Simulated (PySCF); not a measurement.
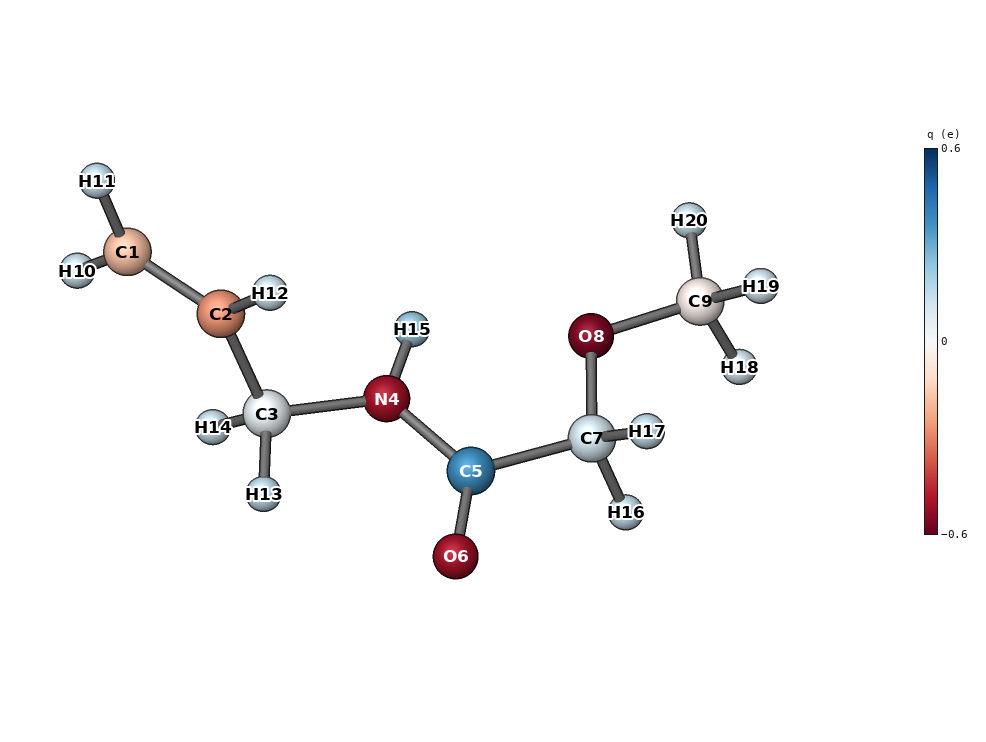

Atoms are coloured by their Mulliken charges. The computed structure is the end point of a PBE0-D3(BJ)/def2-SVP optimisation. No frequency run is at hand to confirm it as a minimum. Level of theory: PBE0/pcSseg-1 in chloroform (IEF-PCM) (PySCF 2.14.0).

Give the Mulliken charges atom by atom.

| atom | value (e) |
| --- | --- |
| C1 | −0.18 |
| C2 | −0.26 |
| C3 | 0.04 |
| N4 | −0.50 |
| C5 | 0.38 |
| O6 | −0.50 |
| C7 | 0.11 |
| O8 | −0.55 |
| C9 | −0.03 |
| H10 | 0.13 |
| H11 | 0.13 |
| H12 | 0.12 |
| H13 | 0.15 |
| H14 | 0.14 |
| H15 | 0.22 |
| H16 | 0.14 |
| H17 | 0.14 |
| H18 | 0.10 |
| H19 | 0.11 |
| H20 | 0.13 |

Mulliken values depend strongly on the basis set and can even reverse the polarity of a bond.

Run time: the PBE0/pcSseg-1 NMR shielding run behind this (20 atoms in its input) took 83 s (wall time) on one thread (processor not recorded).
